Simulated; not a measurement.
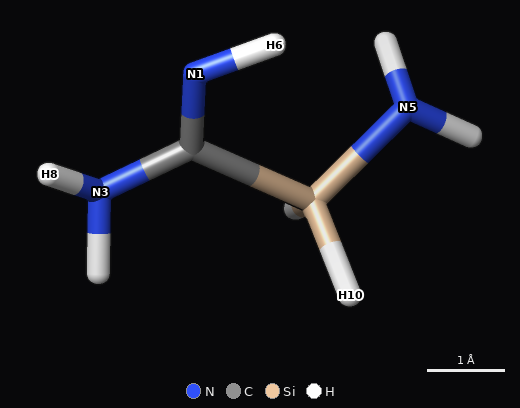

This is the input geometry for a relaxation of CH7N3Si (coarse preliminary run). The picture is a stick view, seen at a tilt.

The start comes from a force field.

Theory: RKS PBE-D4/def2-SVP.

The input:
```yaml
crystal:
  periodic: [false, false, false]
  atoms:
    - {symbol: N, position_ang: [-1.501000, -0.820900, 0.728500]}
    - {symbol: C, position_ang: [-0.274700, -0.844600, 0.509000]}
    - {symbol: N, position_ang: [0.378100, -1.961900, 0.865900]}
    - {symbol: Si, position_ang: [0.714900, 0.660500, -0.327600]}
    - {symbol: N, position_ang: [-0.519300, 1.726400, -0.975900]}
    - {symbol: H, position_ang: [-1.913400, 0.149300, 0.388200]}
    - {symbol: H, position_ang: [1.393500, -1.851200, 1.201700]}
    - {symbol: H, position_ang: [-0.107700, -2.541000, 1.481000]}
    - {symbol: H, position_ang: [1.471600, 0.244000, -1.433800]}
    - {symbol: H, position_ang: [1.471600, 1.406600, 0.665400]}
    - {symbol: H, position_ang: [-1.024800, 1.259600, -1.690800]}
    - {symbol: H, position_ang: [-0.011700, 2.518000, -1.377700]}
basis:
  gaussian: {orbitals: def2-SVP}
hamiltonian: {xc: pbe, dispersion: d4}
relax: {f_tol: 0.03, max_steps: 200}
```

Launched with:
```bash
dft run in.yaml --threads 4 --pin off --events-out ev --progress --plain --max-ram 10444MiB
```

Predict the outcome.

The atom that moves furthest after the best rigid fit is H9 (0.43 Å). By element the largest moves are H 0.43 Å, N 0.20 Å, C 0.08 Å, Si 0.04 Å. Among the contacts that change: Si4–H9 1.403 → 1.516 Å, N1–H6 1.108 → 1.034 Å, C2–Si4 1.986 → 1.919 Å, N3–H7 1.075 → 1.018 Å. Bond angles that change, for instance: Si4–N5–H12 105.4° → 118.5°, N5–Si4–H9 105.6° → 116.7°, Si4–N5–H11 109.8° → 119.0°. Over 9 accepted moves (10 points after the start) the energy falls by 75.9 kJ/mol. Largest force component: 5 eV/Å at the start, 0.028 eV/Å at the end. The line search rejected the trial step at point 6 of the run, counted from 0. The run took 15 s on 4 threads of Arm Neoverse V1 (shared host).

Final geometry:

```xyz
12

N    -1.5380   -0.6448    0.8075
C    -0.2746   -0.7764    0.5568
N     0.3890   -1.9346    0.8861
Si    0.7109    0.6215   -0.3138
N    -0.5091    1.6054   -1.0848
H    -1.8524    0.2721    0.4464
H     1.4068   -1.9636    0.8967
H    -0.1041   -2.6010    1.4863
H     1.7658    0.0122   -1.2153
H     1.4118    1.5158    0.6745
H    -1.0027    1.2339   -1.9009
H    -0.3264    2.6044   -1.2057
```

The end point in the same view:

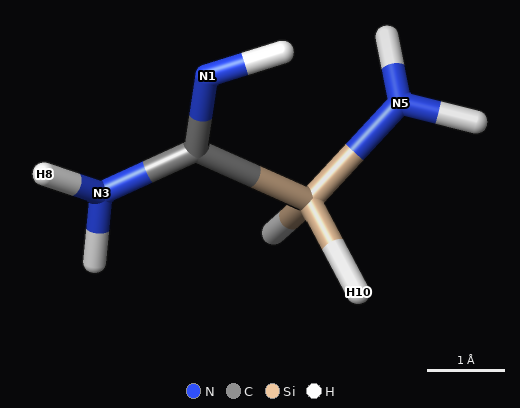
